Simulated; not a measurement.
# Geometry relaxation of PdSO (part 1 of 3)

- system: PdSO (slab, 6 atoms in the cell)
- method: DFT PBE+D3(BJ), scalar-relativistic, plane waves, PAW, no spin polarisation

The input holds or restrains some coordinates. Forces given for the steps count only the free coordinates. Figures and captions count atoms from 1; the log counts them from 0 in places.

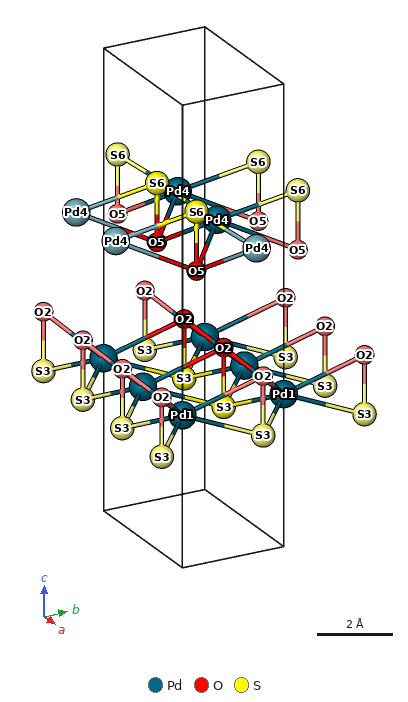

Fig. 1: The starting structure (ball-and-stick view of the 2 × 1 repeat of the cell, with the vacuum cut short, seen slightly off an axis; neighbours outside the cell are drawn fainter; atoms are numbered from 1 in the order of the input). An atom can appear more than once, as a periodic image. Near neighbours in the periodic cell (some may lie outside the picture): Pd has 3 O at 2.44 Å and 3 S at 2.35 Å; O has 3 Pd at 2.44 Å and 1 S at 1.62 Å; S has 1 O at 1.62 Å and 3 Pd at 2.35 Å.

### Input file
```yaml
crystal:
  lattice:
    - [3.8963887995, 0.0, 0.0]
    - [-1.9481943998, 3.3743716833, 0.0]
    - [0.0, 0.0, 20.7454362124]
  atoms:
    - { symbol: Pd, position: [0.0, 0.0, 0.2496094564] }
    - { symbol: O, position: [0.3333333333, 0.6666666667, 0.295214741] }
    - { symbol: S, position: [0.3333333333, 0.6666666667, 0.2169151785] }
    - { symbol: Pd, position: [0.1666666667, 0.6666666667, 0.457755415] }
    - { symbol: O, position: [0.5, 1.3333333333, 0.4121483152] }
    - { symbol: S, position: [0.5, 1.3333333333, 0.4904503784] }
basis:
  ecutwfc: 420
kpoints:
  mp_grid: { grid: [9, 9, 1] }
hamiltonian:
  xc: pbe
  dispersion: d3bj
scf:
  occupations: { method: gaussian, width: 0.1 }
output:
  forces: true
  eigenvalues: true
  write_density: true
  write_potential: true
  elf: true
  volumetric_format: npy
relax:
  adjacent_minimum: "off"
  f_tol: 0.003
  max_steps: 20
  constraints: [{ site: 2 }, { sites: [0, 1, 3, 4, 5], fix: xy }]
efield:
  axis: 3
  dipole_correction: true
  ramp_width: 0.04
```

Machine: 1 thread of AMD EPYC (Zen 5), 32 GiB of memory available, shared host.

Launched with:
```bash
dft run input.yaml --threads 1 --pin off --max-ram 3072MiB --backend cpu --events-out ev --progress --plain --runs-dir out
```

### The program's output
```
Engine: dft, x86_64-unknown-linux-gnu
Pseudopotentials: kind: paw
Pseudopotential: Pd, paw, valence charge 18, recommended cutoff 420 eV (normal), Pd.paw
Pseudopotential: O, paw, valence charge 6, recommended cutoff 420 eV (normal), O.paw
Pseudopotential: S, paw, valence charge 6, recommended cutoff 420 eV (normal), S.paw
Functional definition: PBE
  parameter kappa = 0.804
  parameter beta = 0.06672455060314922
  exchange = pbe_x(kappa = kappa, mu = beta*pi^2/3)
  correlation = pbe_c(beta = beta)
Crystal: 6 atoms, lattice volume = 272.758 Å³
Basis set: ecut = 420 eV, 5385 PW (Γ), exchange–correlation on 54×54×288 points (8 copies of the dense FFT grid, shifted against one another)
Bands: 36, of which v1, the nominal top of the filled ones, is band 30 counted from 1 (29 counted from 0)
Symmetry: 1 space group operations
Space group: P1 (ITA 1), of the structure as read, at distance tolerance 6.5e-5 Å
k-points: 41 of 81 (time reversal used)
Non-local potential: Pd, projectors of the file, l = 0: 2, l = 1: 2, l = 2: 2, l = 3: 1
Non-local potential: O, projectors of the file, l = 0: 2, l = 1: 2, l = 2: 1
Non-local potential: S, projectors of the file, l = 0: 2, l = 1: 2, l = 2: 2
PAW form: soft (Blöchl's): semilocal exchange-correlation on the pseudo side does not see the compensation charge
PAW one-centre angular grid: Pd, 590 points (default); XC on 64 Gauss nodes
PAW one-centre angular grid: O, 110 points (default); XC on 64 Gauss nodes
PAW one-centre angular grid: S, 110 points (default); XC on 64 Gauss nodes
Initial density: superposition of atomic densities (neutral atoms: chi_scale 0, normalization atom), corrected by the library's trained network
Initial wavefunctions: pseudopotential atomic-orbital guess
Functional: x = pbe(κ = 0.804, μ = 0.2195149727645171), c = pbe(β = 0.06672455060314922)
SCF iter   1: F=—  HF=-16880.988208 eV  |F-HF|=—  |Δ(HF+E_count)|=         —  Δρ=4.72e-3  dr2=6.91e-2  ethr=1.77e-3  p=0.004 e·Å  D=2.52e-3 V/Å  ΔV_dip=-0.05 eV  dr2_dipole=6.34e-3  V_vac-E_F(+/−)=3.70/3.75 eV  ⟨swp⟩=7.6  Hψ=7183  notcnv=0
efield: sawtooth ramp at fractional position 0.8337 (placed from the atoms, in the widest stretch of the axis that holds none; the zero of the levels goes with the place), width 0.0400; the density the first Hamiltonian is built on has a dipole p = 0.004 e·Å; the dipole correction subtracts the counter field D = 2.52e-3 V/Å, which shifts the + side's vacuum level by -0.05 eV against the − side's; the planar-averaged density in the ramp window peaks in size at 2.3e-5 e/Å³
preconditioner: auto → LDOS  [metal: Δε(μ)=0.006 eV  Ē_g=8.778 eV  σ=0.100 eV  W_gap=0.04  n_scr=54 (ndim 8)  ℏωp=14.9 eV  f_vac=0.589  D(μ)=4.60/eV (n_scr^D=10)  β→1.0]
SCF iter   2: F=—  HF=-16880.986919 eV  |F-HF|=—  |Δ(HF+E_count)|=   1.29e-3  Δρ=2.00e-3  dr2=9.31e-3  ethr=1.15e-4  p=0.000 e·Å  D=1.48e-4 V/Å  ΔV_dip=-0.00 eV  dr2_dipole=1.24e-5  V_vac-E_F(+/−)=3.77/3.78 eV  ⟨swp⟩=2.1  Hψ=2707  notcnv=0  defer=2
SCF iter   3: F=—  HF=-16880.986053 eV  |F-HF|=—  |Δ(HF+E_count)|=   8.66e-4  Δρ=8.24e-4  dr2=3.33e-3  ethr=1.55e-5  p=0.000 e·Å  D=9.65e-5 V/Å  ΔV_dip=-0.00 eV  dr2_dipole=2.06e-6  V_vac-E_F(+/−)=3.80/3.80 eV  ⟨swp⟩=2.0  Hψ=2615  notcnv=0  defer=2
SCF iter   4: F=—  HF=-16880.985621 eV  |F-HF|=—  |Δ(HF+E_count)|=   4.32e-4  Δρ=3.45e-4  dr2=6.88e-4  ethr=5.54e-6  p=0.000 e·Å  D=1.11e-4 V/Å  ΔV_dip=-0.00 eV  dr2_dipole=1.14e-7  V_vac-E_F(+/−)=3.79/3.80 eV  ⟨swp⟩=2.3  Hψ=2029  notcnv=0  defer=2
SCF iter   5: F=—  HF=-16880.985591 eV  |F-HF|=—  |Δ(HF+E_count)|=   2.93e-5  Δρ=1.32e-4  dr2=6.76e-5  ethr=1.15e-6  p=0.000 e·Å  D=6.59e-5 V/Å  ΔV_dip=-0.00 eV  dr2_dipole=1.62e-7  V_vac-E_F(+/−)=3.79/3.80 eV  ⟨swp⟩=2.5  Hψ=2174  notcnv=0  defer=2
SCF iter   6: F=—  HF=-16880.985758 eV  |F-HF|=—  |Δ(HF+E_count)|=   1.66e-4  Δρ=2.77e-5  dr2=2.37e-6  ethr=1.13e-7  p=0.000 e·Å  D=7.94e-5 V/Å  ΔV_dip=-0.00 eV  dr2_dipole=4.45e-8  V_vac-E_F(+/−)=3.79/3.79 eV  ⟨swp⟩=2.2  Hψ=2282  notcnv=0  defer=2
SCF iter   7: F=-16880.985762 eV  HF=-16880.985761 eV  |F-HF|=1.04e-6  |Δ(HF+E_count)|=   3.62e-6  Δρ=6.80e-6  dr2=1.61e-7  ethr=3.75e-10  p=0.000 e·Å  D=8.05e-5 V/Å  ΔV_dip=-0.00 eV  dr2_dipole=3.34e-9  V_vac-E_F(+/−)=3.79/3.80 eV  ⟨swp⟩=11.2  Hψ=12715  notcnv=0
SCF 1 converged in 7 iterations: F = -16880.985762 eV  dr2 = 1.61e-7
  greatest PAW one-centre occupation: 1.000 electrons in one spin orbital (limit 2), on the Pd atom at site 0 (counted from 0), in its partial waves of l = 0
relax step   1: F+E_penalty+E_count = -16880.98576221 eV  Δ(F+E_penalty+E_count) = +0.000e0 eV  max|allowed force component| = 8.268e-2 eV/Å  Δτ_max = 0.0000 Å  (7 SCF iters, dr2 threshold 2.25e-7 eV, accepted)
Initial density: handed on by an earlier stage of this run
Initial wavefunctions: those handed on with the density
iter 1 solved again at ethr=7.01e-4 eV; its pass at ethr=3.10e-3 eV (dr2=4.21e-1 eV) is discarded
SCF iter   1: F=—  HF=-16881.079183 eV  |F-HF|=—  |Δ(HF+E_count)|=         —  Δρ=1.95e-2  dr2=4.10e-1  ethr=7.01e-4  p=0.000 e·Å  D=8.27e-5 V/Å  ΔV_dip=-0.00 eV  dr2_dipole=2.67e-3  V_vac-E_F(+/−)=3.78/3.78 eV  ⟨swp⟩=1.0  Hψ=6530  notcnv=0  defer=1
efield: sawtooth ramp at fractional position 0.8337 (handed on by an earlier solve), width 0.0400; the density the first Hamiltonian is built on has a dipole p = 0.000 e·Å; the dipole correction subtracts the counter field D = 8.27e-5 V/Å, which shifts the + side's vacuum level by -0.00 eV against the − side's; the planar-averaged density in the ramp window peaks in size at 3.8e-6 e/Å³
preconditioner: auto → LDOS  [metal: Δε(μ)=0.032 eV  Ē_g=8.809 eV  σ=0.100 eV  W_gap=0.18  n_scr=54 (ndim 8)  ℏωp=14.9 eV  f_vac=0.592  D(μ)=4.21/eV (n_scr^D=10)  β→1.0]
SCF iter   2: F=—  HF=-16881.046527 eV  |F-HF|=—  |Δ(HF+E_count)|=   3.27e-2  Δρ=6.64e-3  dr2=1.43e-1  ethr=6.84e-4  p=-0.008 e·Å  D=-5.48e-3 V/Å  ΔV_dip=0.11 eV  dr2_dipole=9.42e-8  V_vac-E_F(+/−)=3.93/3.82 eV  ⟨swp⟩=3.3  Hψ=2862  notcnv=0  defer=1
SCF iter   3: F=—  HF=-16881.000074 eV  |F-HF|=—  |Δ(HF+E_count)|=   4.65e-2  Δρ=1.72e-3  dr2=9.15e-3  ethr=2.38e-4  p=0.003 e·Å  D=1.74e-3 V/Å  ΔV_dip=-0.04 eV  dr2_dipole=4.94e-4  V_vac-E_F(+/−)=3.77/3.80 eV  ⟨swp⟩=2.5  Hψ=2680  notcnv=0  defer=1
SCF iter   4: F=—  HF=-16880.998140 eV  |F-HF|=—  |Δ(HF+E_count)|=   1.93e-3  Δρ=3.58e-4  dr2=5.15e-4  ethr=1.52e-5  p=0.000 e·Å  D=1.25e-4 V/Å  ΔV_dip=-0.00 eV  dr2_dipole=1.23e-4  V_vac-E_F(+/−)=3.80/3.81 eV  ⟨swp⟩=2.0  Hψ=2655  notcnv=0  defer=1
SCF iter   5: F=—  HF=-16880.998202 eV  |F-HF|=—  |Δ(HF+E_count)|=   6.14e-5  Δρ=1.04e-4  dr2=9.21e-5  ethr=8.58e-7  p=0.000 e·Å  D=1.37e-4 V/Å  ΔV_dip=-0.00 eV  dr2_dipole=2.08e-5  V_vac-E_F(+/−)=3.80/3.80 eV  ⟨swp⟩=1.3  Hψ=1632  notcnv=0  defer=1
SCF iter   6: F=—  HF=-16880.998353 eV  |F-HF|=—  |Δ(HF+E_count)|=   1.52e-4  Δρ=4.18e-5  dr2=7.37e-6  ethr=1.54e-7  p=0.000 e·Å  D=1.03e-4 V/Å  ΔV_dip=-0.00 eV  dr2_dipole=1.40e-7  V_vac-E_F(+/−)=3.80/3.80 eV  ⟨swp⟩=2.2  Hψ=2175  notcnv=0  defer=2
SCF iter   7: F=—  HF=-16880.998353 eV  |F-HF|=—  |Δ(HF+E_count)|=   4.77e-7  Δρ=1.87e-5  dr2=1.76e-6  ethr=1.23e-8  p=0.000 e·Å  D=7.18e-5 V/Å  ΔV_dip=-0.00 eV  dr2_dipole=2.66e-11  V_vac-E_F(+/−)=3.80/3.80 eV  ⟨swp⟩=2.0  Hψ=2278  notcnv=0  defer=2
SCF iter   8: F=-16880.998354 eV  HF=-16880.998354 eV  |F-HF|=5.06e-7  |Δ(HF+E_count)|=   8.76e-7  Δρ=4.06e-6  dr2=8.56e-8  ethr=7.12e-10  p=0.000 e·Å  D=8.56e-5 V/Å  ΔV_dip=-0.00 eV  dr2_dipole=2.21e-8  V_vac-E_F(+/−)=3.80/3.80 eV  ⟨swp⟩=13.6  Hψ=12243  notcnv=0
SCF 2 converged in 8 iterations: F = -16880.998354 eV  dr2 = 8.56e-8
  greatest PAW one-centre occupation: 1.000 electrons in one spin orbital (limit 2), on the Pd atom at site 3 (counted from 0), in its partial waves of l = 0
relax step   2: F+E_penalty+E_count = -16880.99835431 eV  Δ(F+E_penalty+E_count) = -1.259e-2 eV  max|allowed force component| = 3.532e-2 eV/Å  Δτ_max = 0.1941 Å  (8 SCF iters, dr2 threshold 4.27e-7 eV, accepted)
SCF iter   1: F=—  HF=-16881.019362 eV  |F-HF|=—  |Δ(HF+E_count)|=         —  Δρ=1.01e-2  dr2=1.23e-1  ethr=1.57e-3  p=0.000 e·Å  D=8.37e-5 V/Å  ΔV_dip=-0.00 eV  dr2_dipole=2.38e-3  V_vac-E_F(+/−)=3.79/3.80 eV  ⟨swp⟩=4.2  Hψ=3849  notcnv=0
efield: sawtooth ramp at fractional position 0.8337 (handed on by an earlier solve), width 0.0400; the density the first Hamiltonian is built on has a dipole p = 0.000 e·Å; the dipole correction subtracts the counter field D = 8.37e-5 V/Å, which shifts the + side's vacuum level by -0.00 eV against the − side's; the planar-averaged density in the ramp window peaks in size at 1.9e-6 e/Å³
preconditioner: auto → LDOS  [metal: Δε(μ)=0.059 eV  Ē_g=8.805 eV  σ=0.100 eV  W_gap=0.30  n_scr=54 (ndim 8)  ℏωp=14.9 eV  f_vac=0.596  D(μ)=4.45/eV (n_scr^D=10)  β→1.0]
SCF iter   2: F=—  HF=-16881.008008 eV  |F-HF|=—  |Δ(HF+E_count)|=   1.14e-2  Δρ=3.31e-3  dr2=3.04e-2  ethr=2.06e-4  p=-0.002 e·Å  D=-1.35e-3 V/Å  ΔV_dip=0.03 eV  dr2_dipole=2.46e-4  V_vac-E_F(+/−)=3.84/3.82 eV  ⟨swp⟩=2.2  Hψ=2960  notcnv=0  defer=2
SCF iter   3: F=—  HF=-16880.999533 eV  |F-HF|=—  |Δ(HF+E_count)|=   8.48e-3  Δρ=9.44e-4  dr2=3.30e-3  ethr=5.07e-5  p=0.002 e·Å  D=1.30e-3 V/Å  ΔV_dip=-0.03 eV  dr2_dipole=4.46e-4  V_vac-E_F(+/−)=3.78/3.81 eV  ⟨swp⟩=2.0  Hψ=2697  notcnv=0  defer=2
SCF iter   4: F=—  HF=-16880.998932 eV  |F-HF|=—  |Δ(HF+E_count)|=   6.01e-4  Δρ=2.50e-4  dr2=3.01e-4  ethr=5.51e-6  p=0.000 e·Å  D=2.44e-4 V/Å  ΔV_dip=-0.01 eV  dr2_dipole=7.01e-5  V_vac-E_F(+/−)=3.81/3.81 eV  ⟨swp⟩=2.2  Hψ=2412  notcnv=0  defer=2
SCF iter   5: F=—  HF=-16880.998959 eV  |F-HF|=—  |Δ(HF+E_count)|=   2.76e-5  Δρ=8.11e-5  dr2=4.79e-5  ethr=5.02e-7  p=0.000 e·Å  D=2.31e-4 V/Å  ΔV_dip=-0.00 eV  dr2_dipole=9.75e-6  V_vac-E_F(+/−)=3.81/3.81 eV  ⟨swp⟩=1.2  Hψ=1631  notcnv=0  defer=2
SCF iter   6: F=—  HF=-16880.999122 eV  |F-HF|=—  |Δ(HF+E_count)|=   1.63e-4  Δρ=2.65e-5  dr2=3.48e-6  ethr=7.98e-8  p=0.000 e·Å  D=1.25e-4 V/Å  ΔV_dip=-0.00 eV  dr2_dipole=3.35e-7  V_vac-E_F(+/−)=3.81/3.81 eV  ⟨swp⟩=2.0  Hψ=2159  notcnv=0  defer=2
SCF iter   7: F=—  HF=-16880.999124 eV  |F-HF|=—  |Δ(HF+E_count)|=   1.15e-6  Δρ=8.53e-6  dr2=2.86e-7  ethr=5.80e-9  p=0.000 e·Å  D=1.20e-4 V/Å  ΔV_dip=-0.00 eV  dr2_dipole=6.78e-10  V_vac-E_F(+/−)=3.81/3.81 eV  ⟨swp⟩=2.7  Hψ=2261  notcnv=0  defer=2
SCF iter   8: F=-16880.999124 eV  HF=-16880.999124 eV  |F-HF|=2.43e-7  |Δ(HF+E_count)|=   1.02e-7  Δρ=2.04e-6  dr2=1.26e-8  ethr=1.30e-10  p=0.000 e·Å  D=1.21e-4 V/Å  ΔV_dip=-0.00 eV  dr2_dipole=6.10e-10  V_vac-E_F(+/−)=3.81/3.81 eV  ⟨swp⟩=12.4  Hψ=11438  notcnv=0
SCF 3 converged in 8 iterations: F = -16880.999124 eV  dr2 = 1.26e-8
relax step   3: F+E_penalty+E_count = -16880.99912394 eV  Δ(F+E_penalty+E_count) = -7.696e-4 eV  max|allowed force component| = 1.961e-2 eV/Å  Δτ_max = 0.0931 Å  (8 SCF iters, dr2 threshold 7.80e-8 eV, accepted)
SCF iter   1: F=—  HF=-16881.001774 eV  |F-HF|=—  |Δ(HF+E_count)|=         —  Δρ=3.42e-3  dr2=1.26e-2  ethr=2.26e-4  p=0.000 e·Å  D=1.22e-4 V/Å  ΔV_dip=-0.00 eV  dr2_dipole=1.14e-5  V_vac-E_F(+/−)=3.81/3.81 eV  ⟨swp⟩=3.0  Hψ=3434  notcnv=0  defer=2
efield: sawtooth ramp at fractional position 0.8337 (handed on by an earlier solve), width 0.0400; the density the first Hamiltonian is built on has a dipole p = 0.000 e·Å; the dipole correction subtracts the counter field D = 1.22e-4 V/Å, which shifts the + side's vacuum level by -0.00 eV against the − side's; the planar-averaged density in the ramp window peaks in size at 2.9e-6 e/Å³
preconditioner: auto → LDOS  [metal: Δε(μ)=0.010 eV  Ē_g=8.795 eV  σ=0.100 eV  W_gap=0.05  n_scr=54 (ndim 8)  ℏωp=14.9 eV  f_vac=0.595  D(μ)=4.69/eV (n_scr^D=10)  β→1.0]
SCF iter   2: F=—  HF=-16880.999787 eV  |F-HF|=—  |Δ(HF+E_count)|=   1.99e-3  Δρ=1.01e-3  dr2=3.08e-3  ethr=2.09e-5  p=0.001 e·Å  D=3.45e-4 V/Å  ΔV_dip=-0.01 eV  dr2_dipole=8.43e-5  V_vac-E_F(+/−)=3.80/3.81 eV  ⟨swp⟩=2.2  Hψ=2802  notcnv=0  defer=2
SCF iter   3: F=—  HF=-16880.999271 eV  |F-HF|=—  |Δ(HF+E_count)|=   5.16e-4  Δρ=4.42e-4  dr2=7.70e-4  ethr=5.13e-6  p=-0.001 e·Å  D=-3.37e-4 V/Å  ΔV_dip=0.01 eV  dr2_dipole=3.54e-5  V_vac-E_F(+/−)=3.82/3.81 eV  ⟨swp⟩=2.0  Hψ=2416  notcnv=0  defer=2
SCF iter   4: F=—  HF=-16880.999223 eV  |F-HF|=—  |Δ(HF+E_count)|=   4.82e-5  Δρ=2.09e-4  dr2=1.48e-4  ethr=1.28e-6  p=0.000 e·Å  D=3.60e-5 V/Å  ΔV_dip=-0.00 eV  dr2_dipole=1.08e-5  V_vac-E_F(+/−)=3.81/3.81 eV  ⟨swp⟩=2.0  Hψ=1964  notcnv=0  defer=2
SCF iter   5: F=—  HF=-16880.999250 eV  |F-HF|=—  |Δ(HF+E_count)|=   2.73e-5  Δρ=7.88e-5  dr2=3.24e-5  ethr=2.47e-7  p=0.000 e·Å  D=4.34e-5 V/Å  ΔV_dip=-0.00 eV  dr2_dipole=3.64e-6  V_vac-E_F(+/−)=3.81/3.81 eV  ⟨swp⟩=1.1  Hψ=1499  notcnv=0  defer=2
SCF iter   6: F=—  HF=-16880.999383 eV  |F-HF|=—  |Δ(HF+E_count)|=   1.33e-4  Δρ=1.66e-5  dr2=9.36e-7  ethr=5.40e-8  p=0.000 e·Å  D=1.23e-4 V/Å  ΔV_dip=-0.00 eV  dr2_dipole=8.73e-8  V_vac-E_F(+/−)=3.81/3.81 eV  ⟨swp⟩=2.0  Hψ=2220  notcnv=0  defer=2
SCF iter   7: F=-16880.999385 eV  HF=-16880.999384 eV  |F-HF|=7.16e-7  |Δ(HF+E_count)|=   9.59e-7  Δρ=3.99e-6  dr2=2.23e-8  ethr=1.17e-10  p=0.000 e·Å  D=1.11e-4 V/Å  ΔV_dip=-0.00 eV  dr2_dipole=9.24e-10  V_vac-E_F(+/−)=3.81/3.81 eV  ⟨swp⟩=11.0  Hψ=12390  notcnv=0
SCF 4 converged in 7 iterations: F = -16880.999385 eV  dr2 = 2.23e-8
relax step   4: F+E_penalty+E_count = -16880.99938495 eV  Δ(F+E_penalty+E_count) = -2.610e-4 eV  max|allowed force component| = 1.189e-2 eV/Å  Δτ_max = 0.0309 Å  (7 SCF iters, dr2 threshold 7.01e-8 eV, accepted)
SCF iter   1: F=—  HF=-16880.999252 eV  |F-HF|=—  |Δ(HF+E_count)|=         —  Δρ=7.31e-5  dr2=6.99e-6  ethr=1.12e-7  p=0.000 e·Å  D=1.11e-4 V/Å  ΔV_dip=-0.00 eV  dr2_dipole=5.20e-7  V_vac-E_F(+/−)=3.81/3.81 eV  ⟨swp⟩=2.0  Hψ=3037  notcnv=0
efield: sawtooth ramp at fractional position 0.8337 (handed on by an earlier solve), width 0.0400; the density the first Hamiltonian is built on has a dipole p = 0.000 e·Å; the dipole correction subtracts the counter field D = 1.11e-4 V/Å, which shifts the + side's vacuum level by -0.00 eV against the − side's; the planar-averaged density in the ramp window peaks in size at 2.7e-6 e/Å³
preconditioner: auto → LDOS  [metal: Δε(μ)=0.015 eV  Ē_g=8.797 eV  σ=0.100 eV  W_gap=0.08  n_scr=54 (ndim 8)  ℏωp=14.9 eV  f_vac=0.595  D(μ)=4.65/eV (n_scr^D=10)  β→1.0]
SCF iter   2: F=—  HF=-16880.999386 eV  |F-HF|=—  |Δ(HF+E_count)|=   1.34e-4  Δρ=2.11e-5  dr2=1.20e-6  ethr=1.17e-8  p=0.000 e·Å  D=1.09e-4 V/Å  ΔV_dip=-0.00 eV  dr2_dipole=6.95e-9  V_vac-E_F(+/−)=3.81/3.81 eV  ⟨swp⟩=2.0  Hψ=2623  notcnv=0
SCF iter   3: F=—  HF=-16880.999387 eV  |F-HF|=—  |Δ(HF+E_count)|=   3.02e-7  Δρ=8.81e-6  dr2=2.79e-7  ethr=2.00e-9  p=0.000 e·Å  D=1.21e-4 V/Å  ΔV_dip=-0.00 eV  dr2_dipole=2.71e-8  V_vac-E_F(+/−)=3.81/3.81 eV  ⟨swp⟩=2.0  Hψ=2418  notcnv=0
SCF iter   4: F=—  HF=-16880.999387 eV  |F-HF|=—  |Δ(HF+E_count)|=   1.93e-7  Δρ=3.60e-6  dr2=4.38e-8  ethr=4.65e-10  p=0.000 e·Å  D=1.10e-4 V/Å  ΔV_dip=-0.00 eV  dr2_dipole=3.16e-9  V_vac-E_F(+/−)=3.81/3.81 eV  ⟨swp⟩=2.0  Hψ=2219  notcnv=0
SCF iter   5: F=-16880.999387 eV  HF=-16880.999387 eV  |F-HF|=7.16e-8  |Δ(HF+E_count)|=   1.82e-7  Δρ=1.52e-6  dr2=1.06e-8  ethr=7.26e-11  p=0.000 e·Å  D=1.10e-4 V/Å  ΔV_dip=-0.00 eV  dr2_dipole=1.13e-9  V_vac-E_F(+/−)=3.81/3.81 eV  ⟨swp⟩=10.4  Hψ=10055  notcnv=0
SCF 5 converged in 5 iterations: F = -16880.999387 eV  dr2 = 1.06e-8
relax step   5: F+E_penalty+E_count = -16880.99938717 eV  Δ(F+E_penalty+E_count) = -2.224e-6 eV  max|allowed force component| = 8.595e-3 eV/Å  Δτ_max = 0.0009 Å  (5 SCF iters, dr2 threshold 4.35e-8 eV, accepted)
```

The PBE+D3(BJ) relaxation behind this (6 atoms in its input) needed 60 s of wall time on one thread of AMD EPYC 9R45 (Zen 5). The machine was shared, so the time is rough. The program was a development build.
